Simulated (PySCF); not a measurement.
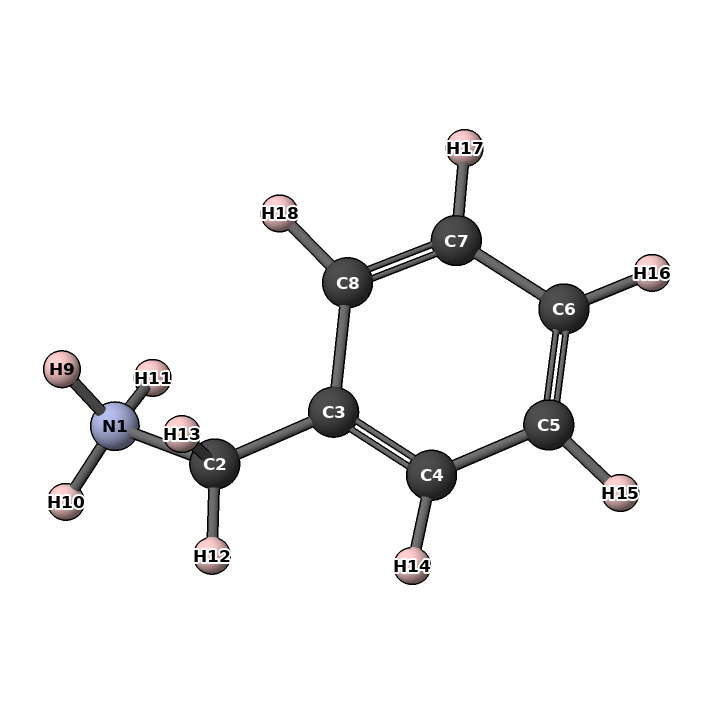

The questions are on isotropic NMR shieldings of the C atoms. Charge +1, singlet. Geometry: a frame of a GFN2-xTB molecular-dynamics simulation, not a minimum. Properties computed with GIAO PBE0/pcSseg-1 NMR shielding, non-relativistic, gas phase (PySCF 2.14.0).

Give the isotropic NMR shieldings of the C atoms atom by atom.

```tsv
atom	σ (ppm)
C2	144.5
C3	62.8
C4	55.4
C5	46.0
C6	39.5
C7	45.4
C8	64.8
```

Run time: the PBE0/pcSseg-1 NMR shielding run behind this (18 atoms in its input) took 40 s of wall time on one thread of Intel Xeon Platinum 8259CL, with a peak memory of 0.85 GiB. The host was shared, so the time is rough.
